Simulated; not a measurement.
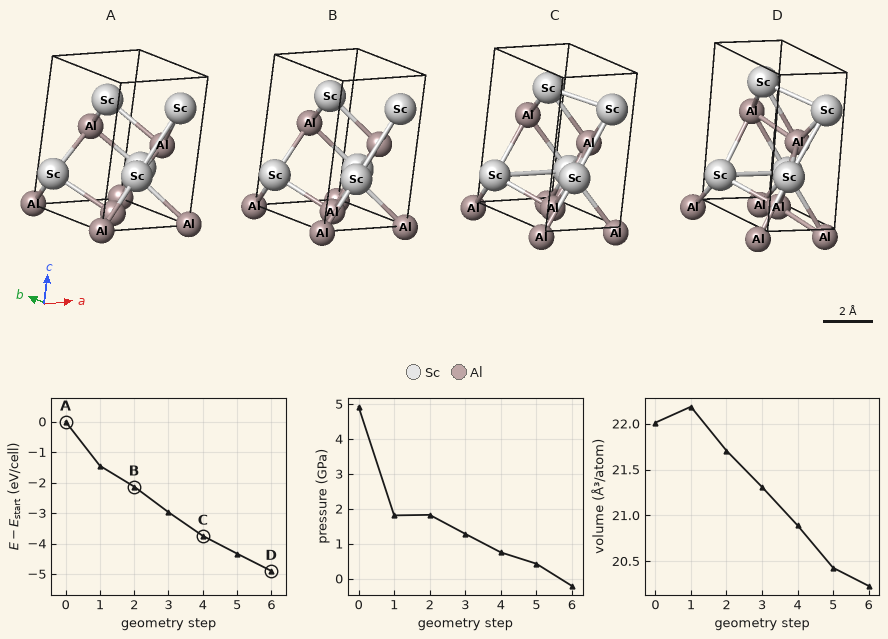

Frames of a relaxation of crystalline ScAl (a generated structure, set up in P1) (coarse preliminary run), marked on the history of the run. Style: ball-and-stick. Shown: the cell of the calculation, slightly off an axis.

Method: DFT PBE, scalar-relativistic, plane waves, PAW.

The input:
```yaml
crystal:
  lattice:
    - [-0.001058825, 2.7806216971, 2.8176743851]
    - [5.4210685701, 2.845393516, -2.8845638539]
    - [-5.4684933588, 2.8949359547, -2.9298709927]
  atoms:
    - { symbol: Sc, position: [0.9491338716, 0.2646171111, 0.7416809066] }
    - { symbol: Sc, position: [0.5086780178, 0.7682162978, 0.7271222844] }
    - { symbol: Sc, position: [0.5329015144, 0.2482341996, 0.3047402919] }
    - { symbol: Sc, position: [-0.0047189593, 0.7708928775, 0.2483416324] }
    - { symbol: Al, position: [-0.0033352831, -0.0041559897, 1.0068858992] }
    - { symbol: Al, position: [0.5091525076, 0.4857800101, 0.0131475667] }
    - { symbol: Al, position: [0.5323791728, 0.9825218183, 0.5076072184] }
    - { symbol: Al, position: [-0.0241908417, 0.4838936752, 0.4504742004] }
basis:
  ecutwfc: 420
kpoints:
  mp_grid: { grid: [6, 4, 4] }
hamiltonian:
  xc: pbe
scf:
  occupations: { method: gaussian, width: 0.2 }
  lower_state_search: "off"
output:
  forces: true
  stress: true
  eigenvalues: true
relax:
  adjacent_minimum: "off"
  f_tol: 0.025
  max_steps: 60
  cell: { stress_tol: 0.25 }
```

Command:
```bash
dft run input.yaml --threads 1 --pin off --max-ram 2560MiB --backend cpu --events-out ev --progress --plain --runs-dir out
```

> Describe the path.

The run was cut off at its time limit before the relaxation converged, so the last structure is only a point on the way. The atom that moves furthest relative to the cell is Sc2 (0.96 Å along [−1 −1 1]). By element the largest moves are Sc 0.96 Å, Al 0.76 Å. The drawn cell changes as follows: a 3.959 → 3.164 Å (−20.1 %), b 6.768 → 7.416 Å (+9.6 %), c 6.846 → 7.256 Å (+6.0 %), α 106.2° → 105.7°, β 90.4° → 97.1°, γ 90.5° → 82.7°; the volume changes by −8.1 %. Among the contacts that change: Al5–Al7 3.847 → 2.747 Å, Sc2–Sc4 4.115 → 3.101 Å, Al5–Al6 3.840 → 2.867 Å, Sc1–Sc2 4.074 → 3.146 Å. New bonds form: Sc1–Sc2 (3.87 → 3.19 Å), Sc1–Sc2 (4.07 → 3.15 Å), Sc1–Sc3 (3.77 → 3.13 Å), Sc2–Sc4 (4.04 → 3.14 Å). Bond angles that change, for instance: Sc2–Al5–Sc3 178.8° → 127.5°, Sc2–Al5–Sc3 174.9° → 127.2°, Al5–Sc2–Al8 173.5° → 127.2°. The space group stays P1 (No. 1). After 6 geometry steps the energy has fallen by 4.900 eV per cell of the calculation. Largest force component: 3.5 eV/Å at the start, 0.65 eV/Å at the end. The pressure goes from 4.92 to −0.21 GPa. From step 0 to 2: Sc2 moves most (0.40 Å), volume −1.4 %, energy −2.132 eV per cell of the calculation. From step 2 to 4: Sc2 moves most (0.36 Å), volume −3.8 %, energy −1.615 eV per cell of the calculation. From step 4 to 6: Al atoms move most (0.26 Å), volume −3.2 %, energy −1.153 eV per cell of the calculation.

```json
{"step": "0", "E − E(0), meV/atom": "0.00", "largest force component, eV/Å": "3.5025", "pressure, GPa": "4.92", "volume, Å³/atom": "22.011"}
{"step": "1", "E − E(0), meV/atom": "-181.07", "largest force component, eV/Å": "1.4911", "pressure, GPa": "1.81", "volume, Å³/atom": "22.185"}
{"step": "2", "E − E(0), meV/atom": "-266.49", "largest force component, eV/Å": "1.1569", "pressure, GPa": "1.83", "volume, Å³/atom": "21.706"}
{"step": "3", "E − E(0), meV/atom": "-371.48", "largest force component, eV/Å": "0.5549", "pressure, GPa": "1.28", "volume, Å³/atom": "21.310"}
{"step": "4", "E − E(0), meV/atom": "-468.38", "largest force component, eV/Å": "0.4036", "pressure, GPa": "0.75", "volume, Å³/atom": "20.891"}
{"step": "5", "E − E(0), meV/atom": "-541.36", "largest force component, eV/Å": "0.4209", "pressure, GPa": "0.43", "volume, Å³/atom": "20.428"}
{"step": "6", "E − E(0), meV/atom": "-612.50", "largest force component, eV/Å": "0.6501", "pressure, GPa": "-0.21", "volume, Å³/atom": "20.230"}
```

Cost: the PBE cell relaxation behind this (8 atoms in its input) was stopped at its time limit after 4.8 min of wall time on one thread of Intel Xeon Platinum 8259CL (Skylake/Cascade Lake), with a peak memory of 0.57 GiB. The host was shared, so the time is rough. The program was a development build.
